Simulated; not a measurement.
**Single-point calculation of TaSi3**

System: TaSi3 (4 atoms in the cell).
Method: DFT, PBE, plane waves, PAW, no spin polarisation.

The structure was built on a prototype by a generator; it need not be a known phase.

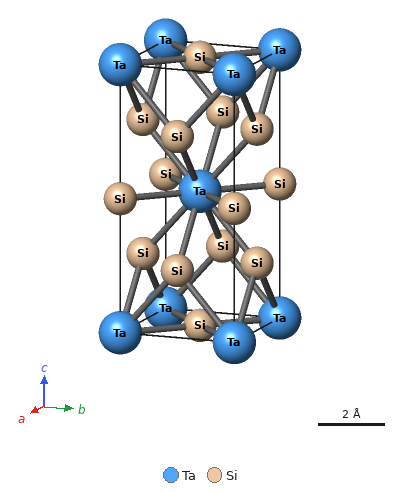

Fig. 1: The input geometry (ball-and-stick view of the cell 2 times as large as that of the calculation, set on its symmetry axes, seen slightly off an axis).

**Results in brief**

- outcome: converged
- space group (tolerance 0.01 Å): I4/mmm (139)
- electrons treated: 25
- free energy: −11839.1927 eV
- Fermi energy: 14.222 eV
- gap on the k-point mesh: none (metallic)
- pressure: 0.00 GPa
- largest force (length of the vector): under 0.001 eV/Å
- hardware: 1 thread of Arm Neoverse V1, 24 GiB of memory available, shared host
- wall time: 28 s
- peak memory: 0.65 GiB

**Notes**

Settings chosen away from the usual ones: basis.ecutwfc removed. Spin–orbit coupling is left out, which matters for Ta.

**The input**
```yaml
crystal:
  lattice:
    - [-1.8733088698, 1.8733088698, 4.1918622084]
    - [1.8733088698, -1.8733088698, 4.1918622084]
    - [1.8733088698, 1.8733088698, -4.1918622084]
  atoms:
    - { symbol: Ta, position: [0.0, 0.0, 0.0] }
    - { symbol: Si, position: [0.5, 0.5, 0.0] }
    - { symbol: Si, position: [0.25, 0.75, 0.5] }
    - { symbol: Si, position: [0.75, 0.25, 0.5] }
kpoints:
  mp_grid: { grid: [18, 18, 18] }
hamiltonian:
  xc: pbe
scf:
  occupations: { method: gaussian, width: 0.1 }
output:
  forces: true
  eigenvalues: true
  stress: true
```

Launch command:
```bash
dft run input.yaml --threads 1 --pin off --max-ram 2560MiB --backend cpu --events-out ev --progress --plain --runs-dir out
```

**Output**
```
Engine: dft, aarch64-unknown-linux-gnu
Pseudopotentials: kind: paw
Pseudopotential: Ta, paw, valence charge 13, recommended cutoff 420 eV (normal), Ta.paw
Pseudopotential: Si, paw, valence charge 4, recommended cutoff 420 eV (normal), Si.paw
Functional definition: PBE
  parameter kappa = 0.804
  parameter beta = 0.06672455060314922
  exchange = pbe_x(kappa = kappa, mu = beta*pi^2/3)
  correlation = pbe_c(beta = beta)
Crystal: 4 atoms, lattice volume = 58.842 Å³
Basis set: ecut = 420 eV, 1179 PW (Γ), exchange–correlation on 72×72×72 points (8 copies of the dense FFT grid, shifted against one another)
Bands: 17, of which v1, the nominal top of the filled ones, is band 13 counted from 1 (12 counted from 0)
Symmetry: 16 space group operations
Space group: I4/mmm (ITA 139), of the structure as read, at distance tolerance 3.9e-5 Å
k-points: 480 of 5832
Non-local potential: Ta, projectors of the file, l = 0: 3, l = 1: 2, l = 2: 2, l = 3: 1
Non-local potential: Si, projectors of the file, l = 0: 2, l = 1: 2, l = 2: 2
PAW form: soft (Blöchl's): semilocal exchange-correlation on the pseudo side does not see the compensation charge
PAW one-centre angular grid: Ta, 590 points (default); XC on 64 Gauss nodes
PAW one-centre angular grid: Si, 110 points (default); XC on 64 Gauss nodes
Initial density: superposition of atomic densities (neutral atoms: chi_scale 0, normalization atom), corrected by the library's trained network
Initial wavefunctions: pseudopotential atomic-orbital guess
Functional: x = pbe(κ = 0.804, μ = 0.2195149727645171), c = pbe(β = 0.06672455060314922)
SCF iter   1: F=—  HF=-11839.200345 eV  |F-HF|=—  |Δ(HF+E_count)|=         —  Δρ=7.36e-3  dr2=4.48e-2  ethr=1.77e-3  ⟨swp⟩=5.3  Hψ=44996  notcnv=0
preconditioner: auto → Kerker (q_TF=auto, 2.366 Å⁻¹)  [metal: Δε(μ)=0.004 eV  Ē_g=7.218 eV  σ=0.100 eV  W_gap=0.02  n_scr=10 (ndim 8)  ℏωp=20.0 eV  f_vac=0.000  D(μ)=2.59/eV (n_scr^D=30)]
SCF iter   2: F=—  HF=-11839.193315 eV  |F-HF|=—  |Δ(HF+E_count)|=   7.03e-3  Δρ=3.45e-3  dr2=4.81e-3  ethr=1.79e-4  ⟨swp⟩=1.0  Hψ=12002  notcnv=0
SCF iter   3: F=—  HF=-11839.192727 eV  |F-HF|=—  |Δ(HF+E_count)|=   5.88e-4  Δρ=1.12e-3  dr2=3.99e-4  ethr=1.92e-5  ⟨swp⟩=1.9  Hψ=9865  notcnv=0
SCF iter   4: F=—  HF=-11839.192702 eV  |F-HF|=—  |Δ(HF+E_count)|=   2.43e-5  Δρ=1.02e-4  dr2=4.99e-6  ethr=1.60e-6  ⟨swp⟩=2.2  Hψ=12284  notcnv=0
SCF iter   5: F=—  HF=-11839.192704 eV  |F-HF|=—  |Δ(HF+E_count)|=   1.91e-6  Δρ=1.37e-5  dr2=1.28e-7  ethr=2.00e-8  ⟨swp⟩=2.3  Hψ=11728  notcnv=0
SCF iter   6: F=-11839.192704 eV  HF=-11839.192704 eV  |F-HF|=2.49e-10  |Δ(HF+E_count)|=   9.03e-9  Δρ=1.79e-6  dr2=1.50e-9  ethr=4.00e-10  ⟨swp⟩=5.4  Hψ=35075  notcnv=0
SCF 1 converged in 6 iterations: F = -11839.192704 eV  dr2 = 1.50e-9
  greatest PAW one-centre occupation: 0.999 electrons in one spin orbital (limit 2), on the Ta atom at site 0 (counted from 0), in its partial waves of l = 0
```

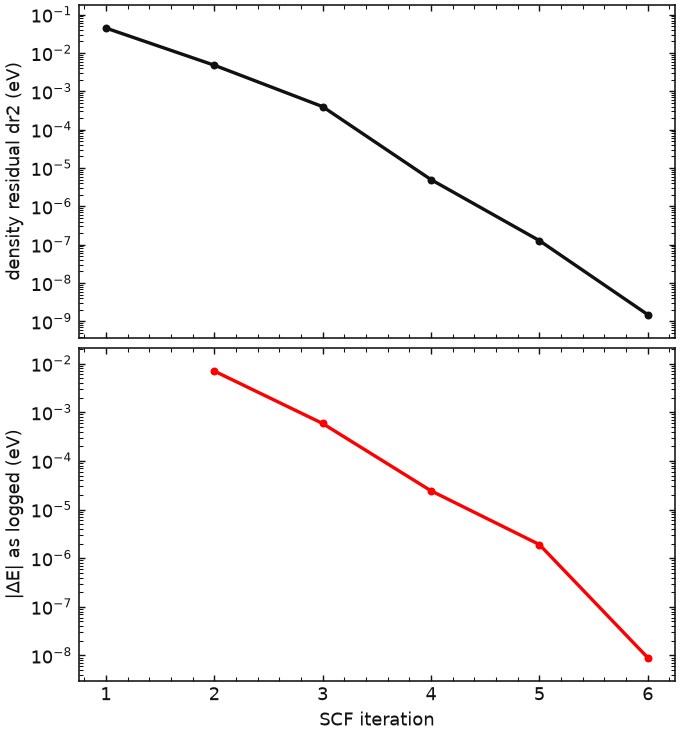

Fig. 2: Convergence of the self-consistent field: density residual dr2 and size of the energy change against the SCF iteration. The residual falls at every step.

```
SCF converged after 6 iterations
Free energy (F): -11839.192704 eV
Harris-Foulkes:  -11839.192704 eV  (|F-HF|=2.49e-10)
Internal energy: -11839.179578 eV  (E = F + TS)
E sigma→0 (E₀):  -11839.186141 eV
Entropy (-TS):   -0.013126 eV (-3.282 meV/atom)
Fermi energy:    14.222174 eV
--- Per-component energies (eV) ---
  E_band       = -81.390820
  E_kinetic    = 493.402058
  E_local      = -847.137181  (includes V_loc(G=0)·N_el)
  E_nonlocal   = 90.648938
  E_hartree    = 325.581290
  E_xc         = -387.935777
  E_vxc        = -349.605945  (∫ρ·V_xc dr)
  E_paw        = -9934.123515  (= ΣΔE_a)
  E_vpaw       = -119.860939  (= ΣTr[D̂ρ^β])
  E_aug_tail   = 0.000142  (compensation charges beyond the density's cutoff)
  E_ewald      = -1579.615533
  E_smearing   = -0.013126  (= −TS)
  E_closure    = 0.000000  (closes the sum)
  Σ components = -11839.192704   (vs F -11839.192704, Δ=0.00e0)
--- Forces (eV/Å), atoms counted from 1 ---
  atom   1  Ta    -0.00000000     0.00000000     0.00000000
  atom   2  Si    -0.00000000     0.00000000     0.00000000
  atom   3  Si    -0.00000000     0.00000000     0.00000000
  atom   4  Si     0.00000000    -0.00000000     0.00000000
  max |Σ_I F_I| component: 4.16e-17 eV/Å
--- Stress (GPa, compression-positive) ---
        0.002851       0.000000       0.000000
        0.000000       0.002851       0.000000
        0.000000       0.000000      -0.000006
  P = ⅓ Tr σ = 0.0019 GPa (0.019 kbar)
--- Band table (eV; the first three rows and the last of 480) ---
  k-point 0: bands = ["-54.1320", "-20.7057", "-20.7057", "-20.6484", "0.3367", "7.4085", "8.8120", "9.9107", "9.9107", "10.0290", "11.5577", "13.3578", "13.3578", "13.6240", "14.9396", "17.4434", "17.8262"]
  k-point 1: bands = ["-54.1319", "-20.7077", "-20.7074", "-20.6481", "0.4083", "7.4712", "8.6942", "9.4341", "9.9580", "10.0201", "12.1367", "12.4477", "13.5214", "14.2489", "14.9144", "17.6181", "17.8229"]
  k-point 2: bands = ["-54.1317", "-20.7136", "-20.7124", "-20.6472", "0.6211", "7.6452", "8.4502", "8.6494", "9.7867", "10.2278", "11.3560", "13.2236", "13.9578", "14.6514", "14.8854", "17.0404", "17.8169"]
  k-point 479: bands = ["-54.1320", "-20.7065", "-20.7065", "-20.6570", "2.2006", "2.9333", "8.7086", "10.3369", "10.3369", "11.5257", "13.2888", "13.2888", "13.8691", "16.1154", "16.1964", "16.5718", "16.8181"]
```
